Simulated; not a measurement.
The calculation's input:

```
crystal:
  periodic: [false, false, false]
  atoms:
    - {symbol: Si, position_ang: [-0.792252, -0.458765, -0.750719]}
    - {symbol: C, position_ang: [2.150716, 0.908050, 1.269012]}
    - {symbol: C, position_ang: [-0.074146, -0.967420, -2.204046]}
    - {symbol: H, position_ang: [1.946097, 0.593069, 0.244993]}
    - {symbol: C, position_ang: [-1.573305, 1.218143, -0.545022]}
    - {symbol: C, position_ang: [-0.853522, -1.523812, 0.774061]}
    - {symbol: H, position_ang: [3.009019, 1.579371, 1.276470]}
    - {symbol: H, position_ang: [1.284303, 1.429524, 1.677228]}
    - {symbol: H, position_ang: [2.369796, 0.033103, 1.880953]}
    - {symbol: H, position_ang: [0.380517, -1.945441, -2.314535]}
    - {symbol: H, position_ang: [-0.043307, -0.338005, -3.086282]}
    - {symbol: H, position_ang: [-1.072120, 1.787515, 0.242323]}
    - {symbol: H, position_ang: [-1.507124, 1.783782, -1.475684]}
    - {symbol: H, position_ang: [-2.626881, 1.130875, -0.266567]}
    - {symbol: H, position_ang: [-0.335834, -1.039708, 1.606416]}
    - {symbol: H, position_ang: [-0.377050, -2.486638, 0.583155]}
    - {symbol: H, position_ang: [-1.885108, -1.703744, 1.088144]}
basis:
  gaussian: {orbitals: def2-TZVPP}
hamiltonian: {xc: pbe0, dispersion: d4}
output: {orbitals: {seedname: orbitals}}
```

Launched as:

```sh
dft run in.yaml --threads 8 --pin off --events-out ev --progress --plain --max-ram 19148MiB
```

The product side of a reaction path; geometry: PBE0-D4/def2-TZVP.

Theory: RKS PBE0-D4/def2-TZVPP.

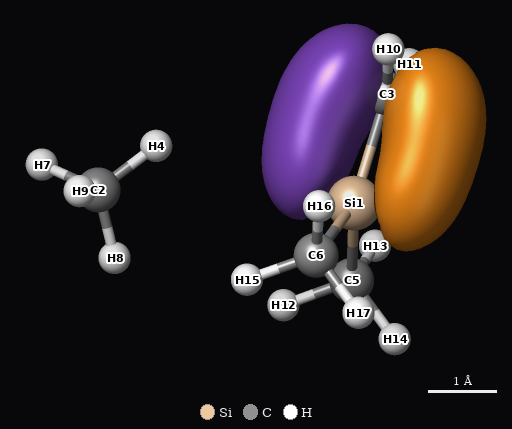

C$_{3}$H$_{8}$Si···CH$_{4}$. The HOMO at ±0.15 Å⁻³ᐟ² (orange and purple are the two phases), seen from one side.

### Where does this orbital lie, and at what energy?

By Hirshfeld shares it lies mainly on C3 (about 50 %) and Si1 (about 35 %); π-bonding across C3–Si1. Its energy is −5.90 eV.

Run time: the PBE0-D4/def2-TZVPP run behind this (17 atoms in its input) took 1.4 s on 8 threads of Intel Xeon 6975P-C. The host was shared, so the time is rough. The program was a development build.
